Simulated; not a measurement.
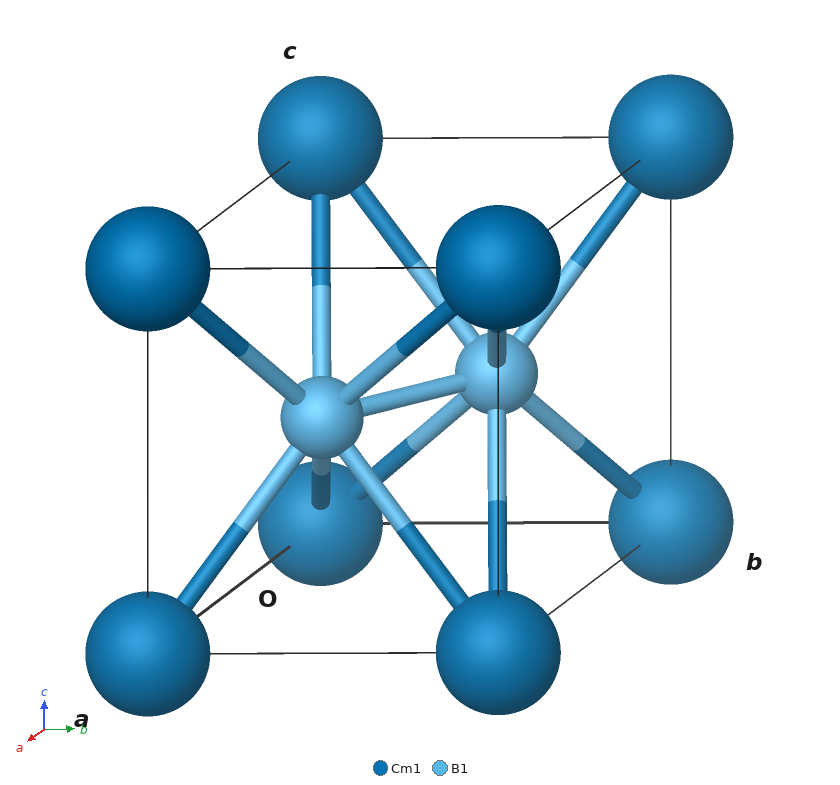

Crystal: CmB₂, the end point of a relaxation at fixed volume with the program, DFT PBE+U, scalar-relativistic, plane waves, PAW; the starting structure was generated, so it need not be a known form of this composition. One unit cell; atoms that symmetry makes equivalent share a colour (atoms on faces, edges and corners are repeated). Geometry calculated from the standardised cell; symmetry tolerance 0.002 Å.

a = 3.328 Å, b = 3.328 Å, c = 4.044 Å, α = 90.00°, β = 90.00°, γ = 120.00°; space group No. 191, P6/mmm.

One atom of each site: Cm1 (0, 0, 0); B1 (1/3, 2/3, 1/2).

> Give the multiplicity, Wyckoff letter and site symmetry of each site.

```json
{"site": "Cm1", "Wyckoff": "1a", "symmetry": "6/mmm"}
{"site": "B1", "Wyckoff": "2d", "symmetry": "-6m2"}
```

> How many free positional parameters does the structure have?

0: Cm1 0, B1 0.

The PBE+U fixed-volume relaxation behind this (3 atoms in its input) needed 20 s of wall time on 2 threads (processor not recorded). The program was a development build.
